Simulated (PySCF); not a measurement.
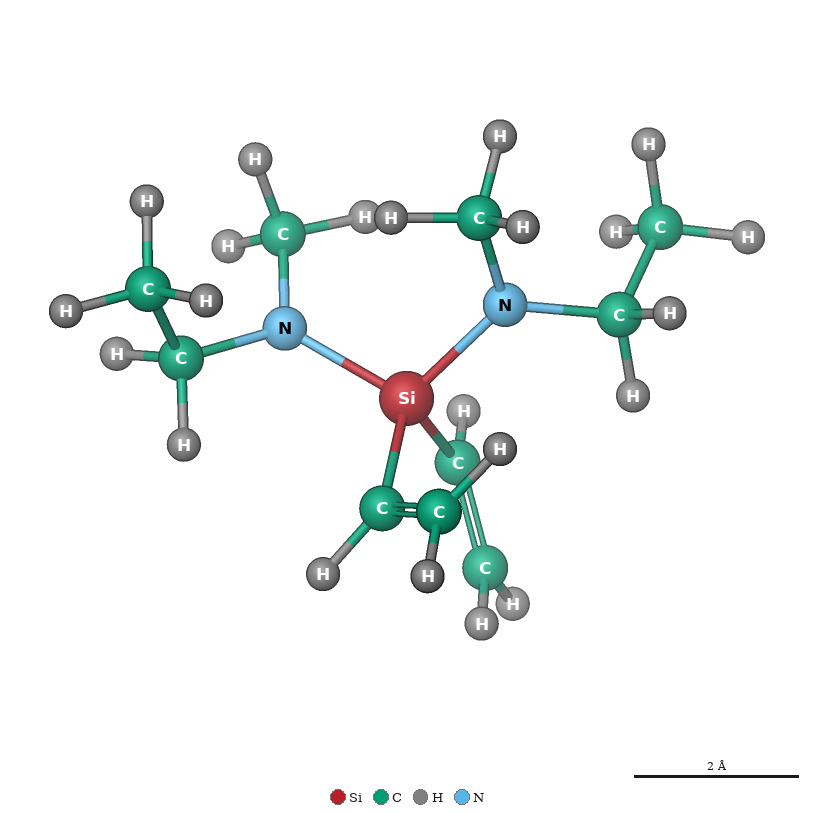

Depth is shown by fading: the farther an atom, the more it takes the colour of the background. The computed structure is the end point of a PBE0-D3(BJ)/def2-SVP optimisation. No frequency run is at hand to confirm it as a minimum. Masses are those of the most abundant isotopes; constants are for the rigid equilibrium geometry.

**Classify the rotor and give the rotational constants (cm⁻¹).**

An asymmetric top (C1): A = 0.0258, B = 0.0181, C = 0.0162 cm⁻¹. Ray's parameter κ is −0.61, nearer the prolate limit.

Run time: the PBE0-D3(BJ)/def2-SVP geometry optimisation behind this (35 atoms in its input) took 6.2 min of wall time on 2 threads of Intel Xeon 6975P-C, with a peak memory of 2.6 GiB. The host was shared, so the time is rough.
